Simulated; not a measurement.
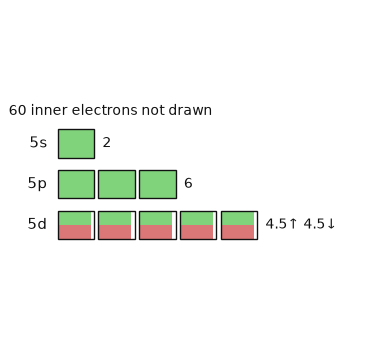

The outer shells as the input fills them: a box for each of the 2l + 1 orbitals, shaded by the share of the shell that is filled, up spin in the upper half and down spin in the lower, with the electron count at the right.

Run report: Pt⁺, atomic calculation

The platinum ion Pt⁺ in the configuration [Xe] 4f14 5d9 (both spins equally filled). Computed at this level: scalar-relativistic Kohn-Sham, LDA (Slater exchange, Perdew-Wang correlation), spin-polarised, spherical densities, point nucleus (the in-house radial solver).

**The input**
```
Z 78
configuration [Xe] 4f14 5d4.5 5d4.5
relativity scalar-relativistic
functional lda,pw
spin polarised
nucleus point
c 137.035999084
```

Energies in input and log are in hartree, lengths in bohr.

Hardware: 1 CPU thread, shared host.

**The program's output**
```
1s      1   1.0000       -2880.55735266
2s      1   1.0000        -506.33244832
2p      1   3.0000        -438.98065452
3s      1   1.0000        -119.15286924
3p      1   3.0000         -99.54417501
3d      1   5.0000         -78.25581574
4s      1   1.0000         -25.81842183
4p      1   3.0000         -19.38643586
4d      1   5.0000         -11.57735513
4f      1   7.0000          -2.89450706
5s      1   1.0000          -4.06076061
5p      1   3.0000          -2.37492279
5d      1   4.5000          -0.53628814
1s      2   1.0000       -2880.55735266
2s      2   1.0000        -506.33244832
2p      2   3.0000        -438.98065452
3s      2   1.0000        -119.15286924
3p      2   3.0000         -99.54417501
3d      2   5.0000         -78.25581574
4s      2   1.0000         -25.81842183
4p      2   3.0000         -19.38643586
4d      2   5.0000         -11.57735513
4f      2   7.0000          -2.89450706
5s      2   1.0000          -4.06076061
5p      2   3.0000          -2.37492279
5d      2   4.5000          -0.53628814
Etot -18402.887238963875
Ekin 20524.31313604326
Encl -45721.70885010027
Eh 7138.2245122335735
Exc -343.71603714043596
err 4.7080491260821105e-09
it 15
```

**Orbitals**

```tsv
orbital	occupation	energy (eV)	⟨r⟩ (bohr)	outer maximum (bohr)
1s up	1	−78384.0	0.01715	0.0106
1s down	1	−78384.0	0.01715	0.0106
2s up	1	−13778.0	0.07238	0.0613
2s down	1	−13778.0	0.07238	0.0613
2p up	3	−11945.3	0.06525	0.0506
2p down	3	−11945.3	0.06525	0.0506
3s up	1	−3242.3	0.1872	0.173
3s down	1	−3242.3	0.1872	0.173
3p up	3	−2708.7	0.1883	0.172
3p down	3	−2708.7	0.1883	0.172
3d up	5	−2129.4	0.1705	0.140
3d down	5	−2129.4	0.1705	0.140
4s up	1	−702.555	0.4153	0.390
4s down	1	−702.555	0.4153	0.390
4p up	3	−527.532	0.4422	0.410
4p down	3	−527.532	0.4422	0.410
4d up	5	−315.036	0.4685	0.418
4d down	5	−315.036	0.4685	0.418
5s up	1	−110.499	0.9517	0.868
5s down	1	−110.499	0.9517	0.868
4f up	7	−78.764	0.5162	0.384
4f down	7	−78.764	0.5162	0.384
5p up	3	−64.625	1.104	0.977
5p down	3	−64.625	1.104	0.977
5d up	4.5	−14.593	1.647	1.26
5d down	4.5	−14.593	1.647	1.26
```

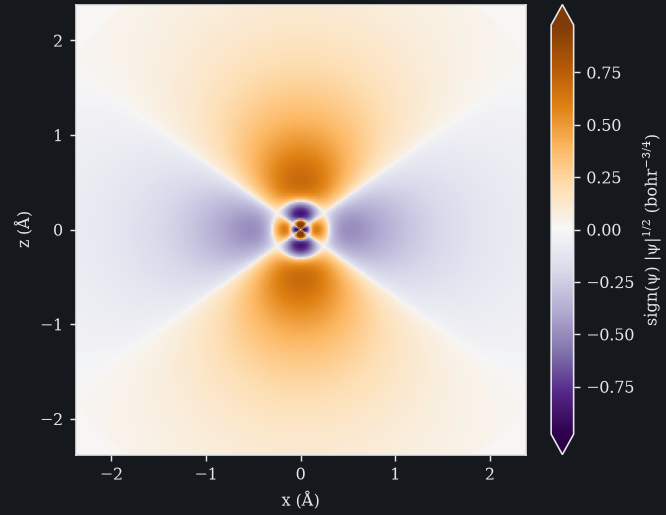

The 5d(z²) orbital. In the xz plane through the nucleus, the colour gives the signed square root of ψ. (1 bohr = 0.529 Å.) The radial function comes from the spherical calculation and is multiplied by a real spherical harmonic; the overall sign is chosen so that the largest lobe of P(r) is positive; at the scalar-relativistic level it is the large component. It has two nodal cones about z and 2 radial nodes, at r = 0.196 and 0.573 bohr. The outermost maximum of P² lies at 1.26 bohr, ⟨r⟩ = 1.65 bohr, 90 % of the charge lies within 2.59 bohr, and the eigenvalue is −14.6 eV, with 9 electrons in the shell.

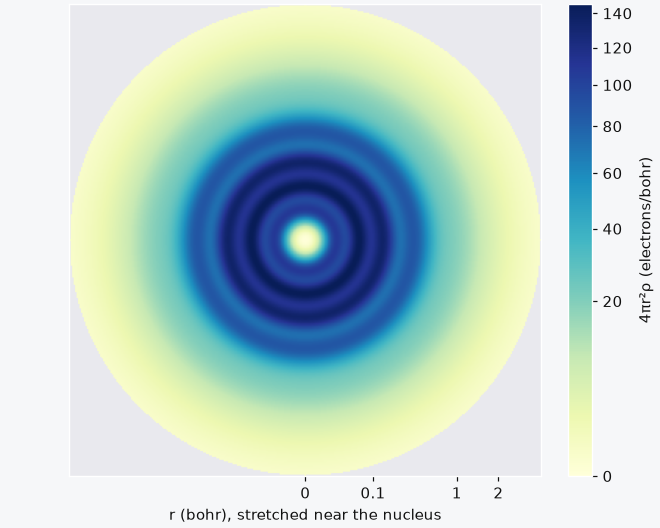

The radial density 4πr²ρ as a disc about the nucleus, with the radius drawn as r to the power 0.35. There are 4 maxima, at r = 0.0114, 0.0530, 0.146 and 0.382 bohr, parted by minima at 0.0222, 0.0951 and 0.271 bohr, inside which lie 1.9, 11.1 and 30.0 electrons. The configuration has 5 principal shells, so not every shell has a maximum of its own.

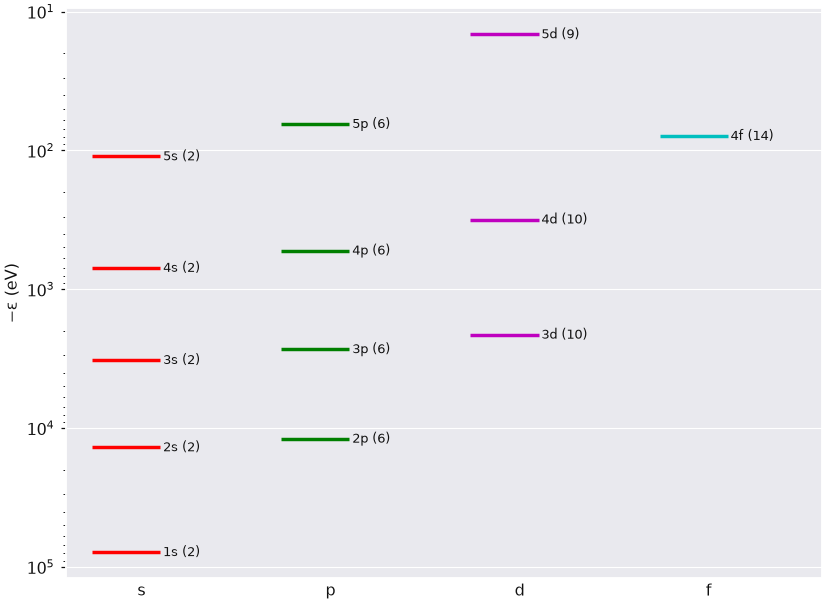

All occupied levels, on a logarithmic scale of binding energy, are drawn (occupations in brackets). The highest occupied level is 5d at −14.6 eV. The highest 3 occupied levels, from the top down, are 5d (−14.6 eV), 5p (−64.6 eV), 4f (−78.8 eV).

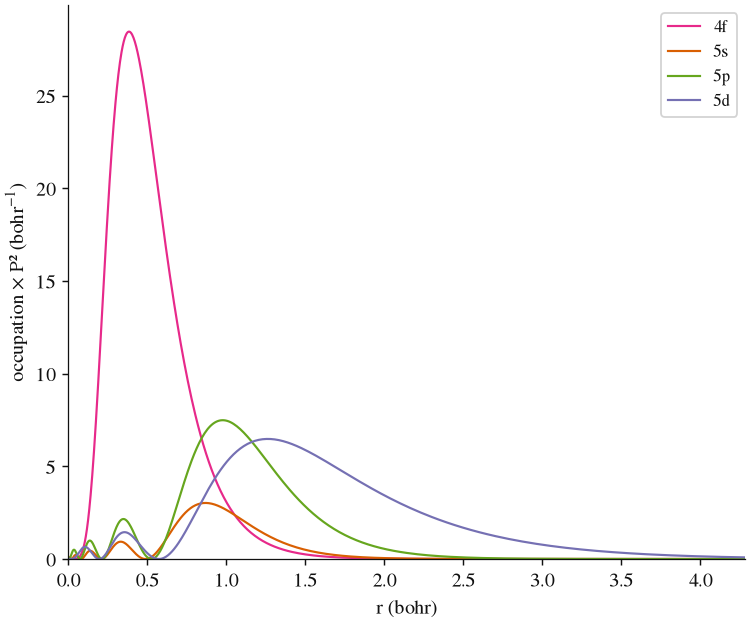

The radial probability densities P² of 5p, 4f, 5d and 5s, each times its occupation. 4f: outer maximum at 0.384 bohr, ⟨r⟩ = 0.516 bohr, 0 nodes, eigenvalue −78.8 eV; 5s: outer maximum at 0.868 bohr, ⟨r⟩ = 0.952 bohr, 4 nodes, eigenvalue −110.5 eV; 5p: outer maximum at 0.977 bohr, ⟨r⟩ = 1.10 bohr, 3 nodes, eigenvalue −64.6 eV; 5d: outer maximum at 1.26 bohr, ⟨r⟩ = 1.65 bohr, 2 nodes, eigenvalue −14.6 eV. The innermost lobes are too small to be seen at this scale.

**Key numbers**

```tsv
quantity	value
outcome	converged
total energy	−18402.8872 hartree
kinetic energy	20524.3131 hartree
electron–nucleus energy	−45721.7089 hartree
Hartree energy	7138.2245 hartree
exchange–correlation energy	−343.716037 hartree
radius at density 0.001 e/bohr³	3.85 bohr
SCF iterations	15
```

Run time: the run behind this needed 0.29 s on one thread (processor not recorded).
